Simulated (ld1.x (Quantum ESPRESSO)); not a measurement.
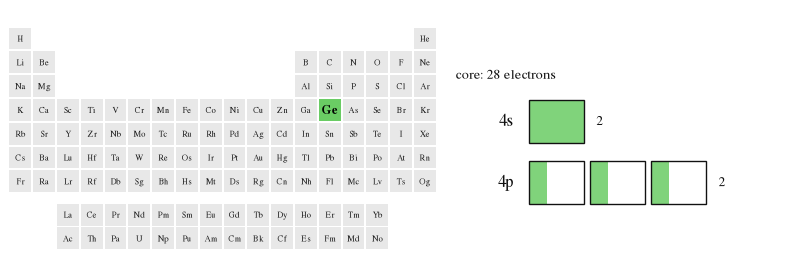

Figure 1. Left, the place of germanium in the periodic table; right, the valence shells of the reference configuration: a box for each of the 2l + 1 orbitals, shaded by the share of the shell that is filled, with the electron count at the right.

**Ge: pseudopotential generation (part 1 of 2)**

- system: germanium (Ge, Z = 32), core [Ar] 3d10, reference valence 4s2 4p2, valence charge 4.
- method: RRKJ potential, PW91, scalar-relativistic, made with ld1.x (Quantum ESPRESSO) 7.5

Summary:

- outcome: generated
- cutoffs needed: 45 Ry and 140 Ry (the cutoffs, on a coarse ladder, from which the occupation-weighted sum of valence levels, in a spherical-Bessel basis at the reference potential, stays within 10 and 1 mRy of its value at 400 Ry); ghost states and empty shells don't enter this sum
- ghost test: no ghost state below the valence levels in the p, s, d, f channels (spherical-Bessel basis up to 400 Ry, 20 bohr box)
- largest excitation error: -238 meV (all-electron minus pseudo) for 4s1 4p0, out of 7 test configurations
- range over which the phases arctan(r u′/u) at the test radius agree within 0.05 rad (a looser test near the poles than one of phase shifts): s: up to about 2.1 Ry; p: up to about 3.9 Ry
- hardware: 1 CPU thread, shared host
- wall time: 1.6 s

Input:
```
 &input
   title='Ge', zed=32., rel=1, dft='PW91', iswitch=3,
   config='[Ar] 3d10 4s2 4p2',
   nld=2, rlderiv=2.40, eminld=-3.0, emaxld=5.0, deld=0.02
 /
 &inputp
   pseudotype=2, tm=.false., rho0=0.005, lloc=0,
   nlcc=.true., rcore=1.00,
   file_pseudopw='Ge.UPF', file_wfcaegen='ae.wfc', file_wfcncgen='nc.wfc', file_beta='beta', file_chi='chi'
 /
2
4P  2  1   2.00   0.00  2.22  2.22  0.0
4S  1  0   2.00   0.00  1.28  1.28  0.0
 &test
   configts(1)='4s2 4p2'
 /
```

Input of the test run:
```
 &input
   title='Ge', zed=32., rel=1, dft='PW91', iswitch=2,
   config='[Ar] 3d10 4s2 4p2'
 /
 &test
   file_pseudo='Ge.UPF', nconf=8,
   configts(1)='4s2 4p2',
   configts(2)='4s2 4p1',
   configts(3)='4s2 4p0',
   configts(4)='4s1 4p0',
   configts(5)='4s2 4p1.5',
   configts(6)='4s1 4p2',
   configts(7)='4s0 4p4',
   configts(8)='4s1 4p3'
 /
```

Run as:
```bash
ld1.x < Ge.in > Ge.out
```

Log:
```
     Program LD1 v.7.5
     --------------------------- All-electron run ----------------------------

     Ge
     scalar relativistic calculation

     atomic number is 32.00
     dft =PW91   lsd =0 sic =0 latt =0  beta=0.20 tr2=1.0E-14
     Exchange-correlation= PW91
                           (   1   4   2   2   0   0   0)
     mesh =1207 r(mesh) = 100.41023 a.u. xmin = -7.00 dx = 0.01250
     1 Ry =  13.60569312 eV, c = 137.03599908

     n l     nl                  e(Ry)          e(Ha)          e(eV)
     1 0     1S 1( 2.00)      -805.7836      -402.8918    -10963.2448
     2 0     2S 1( 2.00)      -100.8457       -50.4229     -1372.0762
     2 1     2P 1( 6.00)       -88.1398       -44.0699     -1199.2027
     3 0     3S 1( 2.00)       -12.3831        -6.1915      -168.4803
     3 1     3P 1( 6.00)        -8.5016        -4.2508      -115.6695
     3 2     3D 1(10.00)        -2.1603        -1.0802       -29.3926
     4 0     4S 1( 2.00)        -0.8676        -0.4338       -11.8043
     4 1     4P 1( 2.00)        -0.2896        -0.1448        -3.9405

     final scf error:  1.6E-15 reached in  32 iterations

     Etot =   -4198.616591 Ry,   -2099.308295 Ha,  -57125.088873 eV

     Ekin =    4274.586704 Ry,    2137.293352 Ha,   58158.714924 eV
     Encl =  -10118.008076 Ry,   -5059.004038 Ha, -137662.512892 eV
     Eh   =    1804.770702 Ry,     902.385351 Ha,   24555.156332 eV
     Exc  =    -159.965921 Ry,     -79.982961 Ha,   -2176.447237 eV

     normalization and overlap integrals

     s(1S/1S) =  1.000000  <r> =   0.0470  <r2> =    0.0030  r(max) =   0.0309
     s(2S/2S) =  1.000000  <r> =   0.2100  <r2> =    0.0520  r(max) =   0.1754
     s(2P/2P) =  1.000000  <r> =   0.1837  <r2> =    0.0413  r(max) =   0.1418
     s(3S/3S) =  1.000000  <r> =   0.6242  <r2> =    0.4496  r(max) =   0.5402
     s(3P/3P) =  1.000000  <r> =   0.6470  <r2> =    0.4929  r(max) =   0.5402
     s(3D/3D) =  1.000000  <r> =   0.7365  <r2> =    0.6969  r(max) =   0.5012
     s(4S/4S) =  1.000000  <r> =   2.1124  <r2> =    5.1642  r(max) =   1.7494
     s(4P/4P) =  1.000000  <r> =   2.8946  <r2> =   10.0485  r(max) =   2.2184

     ------------------------ End of All-electron run ------------------------

     --------------------- Generating NC pseudopotential ---------------------

      Generating local pot.: lloc=0, matching radius rcloc =   1.2800

      Computing core charge for nlcc:

       r > 1.01 : true rho core
       r < 1.01 : rho core = a sin(br)/r    a=  16.95  b=   2.57

      Integrated core pseudo-charge :   9.69

      Wfc   4P  rcut= 2.246  Estimated cut-off energy=       34.44 Ry
      This function has    0 nodes for 0 < r <    2.246

     ------------------- End of pseudopotential generation -------------------

     --------------------------- All-electron run ----------------------------

     Ge
     scalar relativistic calculation

     atomic number is 32.00
     dft =PW91   lsd =0 sic =0 latt =0  beta=0.20 tr2=1.0E-14
     Exchange-correlation= PW91
                           (   1   4   2   2   0   0   0)
     mesh =1207 r(mesh) = 100.41023 a.u. xmin = -7.00 dx = 0.01250
     1 Ry =  13.60569312 eV, c = 137.03599908

     n l     nl                  e(Ry)          e(Ha)          e(eV)
     1 0     1S 1( 2.00)      -805.7836      -402.8918    -10963.2448
     2 0     2S 1( 2.00)      -100.8457       -50.4229     -1372.0762
     2 1     2P 1( 6.00)       -88.1398       -44.0699     -1199.2027
     3 0     3S 1( 2.00)       -12.3831        -6.1915      -168.4803
     3 1     3P 1( 6.00)        -8.5016        -4.2508      -115.6695
     3 2     3D 1(10.00)        -2.1603        -1.0802       -29.3926
     4 0     4S 1( 2.00)        -0.8676        -0.4338       -11.8043
     4 1     4P 1( 2.00)        -0.2896        -0.1448        -3.9405

     final scf error:  1.6E-15 reached in  32 iterations

     Etot =   -4198.616591 Ry,   -2099.308295 Ha,  -57125.088873 eV

     Ekin =    4274.586704 Ry,    2137.293352 Ha,   58158.714924 eV
     Encl =  -10118.008076 Ry,   -5059.004038 Ha, -137662.512892 eV
     Eh   =    1804.770702 Ry,     902.385351 Ha,   24555.156332 eV
     Exc  =    -159.965921 Ry,     -79.982961 Ha,   -2176.447237 eV

     normalization and overlap integrals

     s(1S/1S) =  1.000000  <r> =   0.0470  <r2> =    0.0030  r(max) =   0.0309
     s(2S/2S) =  1.000000  <r> =   0.2100  <r2> =    0.0520  r(max) =   0.1754
     s(2P/2P) =  1.000000  <r> =   0.1837  <r2> =    0.0413  r(max) =   0.1418
     s(3S/3S) =  1.000000  <r> =   0.6242  <r2> =    0.4496  r(max) =   0.5402
     s(3P/3P) =  1.000000  <r> =   0.6470  <r2> =    0.4929  r(max) =   0.5402
     s(3D/3D) =  1.000000  <r> =   0.7365  <r2> =    0.6969  r(max) =   0.5012
     s(4S/4S) =  1.000000  <r> =   2.1124  <r2> =    5.1642  r(max) =   1.7494
     s(4P/4P) =  1.000000  <r> =   2.8946  <r2> =   10.0485  r(max) =   2.2184

     ------------------------ End of All-electron run ------------------------

     Computing logarithmic derivative in   2.40616
     Computing logarithmic derivative in   2.40616
     Computing the partial wave expansion
       no projector for channel:   0
     R is outside the sphere for l=    1 j= 0.00

     ---------------------- Testing the pseudopotential ----------------------

     Ge
     scalar relativistic calculation

     atomic number is 32.00   valence charge is  4.00
     dft =PW91   lsd =0 sic =0 latt =0  beta=0.20 tr2=1.0E-14
     mesh =1207 r(mesh) = 100.41023 xmin = -7.00 dx = 0.01250

     n l     nl             e AE (Ry)        e PS (Ry)    De AE-PS (Ry)
     1 0     4S   1( 2.00)       -0.86760       -0.86759       -0.00001
     2 1     4P   1( 2.00)       -0.28962       -0.28962        0.00000

     eps = 7.3E-15  iter = 16

     Etot =   -4198.616591 Ry,   -2099.308295 Ha,  -57125.088873 eV
     Etotps =   -24.606676 Ry,     -12.303338 Ha,    -334.790886 eV

     Ekin =       2.633543 Ry,       1.316772 Ha,      35.831181 eV
     Encl =     -13.602978 Ry,      -6.801489 Ha,    -185.077945 eV
     Ehrt =       5.828808 Ry,       2.914404 Ha,      79.304971 eV
     Ecxc =     -19.477555 Ry,      -9.738777 Ha,    -265.005635 eV
     (Ecc =     -16.878852 Ry,      -8.439426 Ha,    -229.648483 eV)
     Epseu=       0.011506 Ry,       0.005753 Ha,       0.156543 eV

     ---------------------- End of pseudopotential test ----------------------
```

Output of the test run (extracts):
```
     ---------------------- Testing the pseudopotential ----------------------

     Ge
     scalar relativistic calculation

     atomic number is 32.00   valence charge is  4.00
     dft =PW91   lsd =0 sic =0 latt =0  beta=0.20 tr2=1.0E-14
     mesh =1207 r(mesh) = 100.41023 xmin = -7.00 dx = 0.01250

     n l     nl             e AE (Ry)        e PS (Ry)    De AE-PS (Ry)
     1 0     4S   1( 2.00)       -0.86760       -0.86759       -0.00001
     2 1     4P   1( 2.00)       -0.28962       -0.28962        0.00000

     eps = 9.8E-15  iter = 16

     Etot =   -4198.616591 Ry,   -2099.308295 Ha,  -57125.088873 eV
     Etotps =   -24.606676 Ry,     -12.303338 Ha,    -334.790879 eV

     Ekin =       2.633544 Ry,       1.316772 Ha,      35.831188 eV
     Encl =     -13.602978 Ry,      -6.801489 Ha,    -185.077944 eV
     Ehrt =       5.828808 Ry,       2.914404 Ha,      79.304970 eV
     Ecxc =     -19.477555 Ry,      -9.738777 Ha,    -265.005636 eV
     (Ecc =     -16.878852 Ry,      -8.439426 Ha,    -229.648483 eV)
     Epseu=       0.011506 Ry,       0.005753 Ha,       0.156543 eV

     ---------------------- End of pseudopotential test ----------------------

     ---------------------- Testing the pseudopotential ----------------------

     Ge
     scalar relativistic calculation

     atomic number is 32.00   valence charge is  4.00
     dft =PW91   lsd =0 sic =0 latt =0  beta=0.20 tr2=1.0E-14
     mesh =1207 r(mesh) = 100.41023 xmin = -7.00 dx = 0.01250

     n l     nl             e AE (Ry)        e PS (Ry)    De AE-PS (Ry)
     1 0     4S   1( 2.00)       -1.46678       -1.46835        0.00157
     2 1     4P   1( 1.00)       -0.83154       -0.83245        0.00091

     eps = 5.6E-15  iter = 12

     Etot =   -4198.065195 Ry,   -2099.032597 Ha,  -57117.586748 eV
     Etotps =   -24.054867 Ry,     -12.027434 Ha,    -327.283143 eV
     dEtot_ae =       0.551396 Ry
     dEtot_ps =       0.551808 Ry,   Delta E=      -0.000412 Ry

     Ekin =       2.197260 Ry,       1.098630 Ha,      29.895246 eV
     Encl =     -10.923760 Ry,      -5.461880 Ha,    -148.625325 eV
     Ehrt =       3.694584 Ry,       1.847292 Ha,      50.267373 eV
     Ecxc =     -19.029748 Ry,      -9.514874 Ha,    -258.912906 eV
     (Ecc =     -16.878852 Ry,      -8.439426 Ha,    -229.648483 eV)
     Epseu=       0.006796 Ry,       0.003398 Ha,       0.092468 eV

     ---------------------- End of pseudopotential test ----------------------

     ---------------------- Testing the pseudopotential ----------------------

     Ge
     scalar relativistic calculation

     atomic number is 32.00   valence charge is  4.00
     dft =PW91   lsd =0 sic =0 latt =0  beta=0.20 tr2=1.0E-14
     mesh =1207 r(mesh) = 100.41023 xmin = -7.00 dx = 0.01250

     n l     nl             e AE (Ry)        e PS (Ry)    De AE-PS (Ry)
     1 0     4S   1( 2.00)       -2.15829       -2.16435        0.00606  !
     2 1     4P   1( 0.00)       -1.46297       -1.46667        0.00370

     eps = 4.3E-15  iter =  9

     Etot =   -4196.924196 Ry,   -2098.462098 Ha,  -57102.062670 eV
     Etotps =   -22.911592 Ry,     -11.455796 Ha,    -311.728093 eV
     dEtot_ae =       1.692395 Ry
     dEtot_ps =       1.695084 Ry,   Delta E=      -0.002689 Ry

     Ekin =       1.441950 Ry,       0.720975 Ha,      19.618728 eV
     Encl =      -7.717254 Ry,      -3.858627 Ha,    -104.998591 eV
     Ehrt =       1.858370 Ry,       0.929185 Ha,      25.284411 eV
     Ecxc =     -18.494658 Ry,      -9.247329 Ha,    -251.632641 eV
     (Ecc =     -16.878852 Ry,      -8.439426 Ha,    -229.648483 eV)

     ---------------------- End of pseudopotential test ----------------------

     ---------------------- Testing the pseudopotential ----------------------

     Ge
     scalar relativistic calculation

     atomic number is 32.00   valence charge is  4.00
     dft =PW91   lsd =0 sic =0 latt =0  beta=0.20 tr2=1.0E-14
     mesh =1207 r(mesh) = 100.41023 xmin = -7.00 dx = 0.01250

     n l     nl             e AE (Ry)        e PS (Ry)    De AE-PS (Ry)
     1 0     4S   1( 1.00)       -2.97989       -3.00525        0.02536  !
     2 1     4P   1( 0.00)       -2.21561       -2.22971        0.01410  !

     eps = 7.4E-15  iter =  8

     Etot =   -4194.359041 Ry,   -2097.179521 Ha,  -57067.161960 eV
     Etotps =   -20.331660 Ry,     -10.165830 Ha,    -276.626328 eV
     dEtot_ae =       4.257550 Ry
     dEtot_ps =       4.275016 Ry,   Delta E=      -0.017466 Ry

     Ekin =       0.805563 Ry,       0.402781 Ha,      10.960239 eV
     Encl =      -3.913798 Ry,      -1.956899 Ha,     -53.249930 eV
     Ehrt =       0.489727 Ry,       0.244863 Ha,       6.663071 eV
     Ecxc =     -17.713152 Ry,      -8.856576 Ha,    -240.999708 eV
     (Ecc =     -16.878852 Ry,      -8.439426 Ha,    -229.648483 eV)

     ---------------------- End of pseudopotential test ----------------------

     ---------------------- Testing the pseudopotential ----------------------

     Ge
     scalar relativistic calculation

     atomic number is 32.00   valence charge is  4.00
     dft =PW91   lsd =0 sic =0 latt =0  beta=0.20 tr2=1.0E-14
     mesh =1207 r(mesh) = 100.41023 xmin = -7.00 dx = 0.01250

     n l     nl             e AE (Ry)        e PS (Ry)    De AE-PS (Ry)
     1 0     4S   1( 2.00)       -1.15285       -1.15335        0.00050
     2 1     4P   1( 1.50)       -0.54695       -0.54723        0.00028

     eps = 7.8E-15  iter = 11

     Etot =   -4198.408760 Ry,   -2099.204380 Ha,  -57122.261196 eV
     Etotps =   -24.398758 Ry,     -12.199379 Ha,    -331.962015 eV
     dEtot_ae =       0.207830 Ry
     dEtot_ps =       0.207918 Ry,   Delta E=      -0.000087 Ry

     Ekin =       2.455656 Ry,       1.227828 Ha,      33.410908 eV
     Encl =     -12.342248 Ry,      -6.171124 Ha,    -167.924840 eV
     Ehrt =       4.746431 Ry,       2.373215 Ha,      64.578481 eV
     Ecxc =     -19.268089 Ry,      -9.634045 Ha,    -262.155707 eV
     (Ecc =     -16.878852 Ry,      -8.439426 Ha,    -229.648483 eV)
     Epseu=       0.009492 Ry,       0.004746 Ha,       0.129144 eV

     ---------------------- End of pseudopotential test ----------------------
```

(Continued in part 2.)
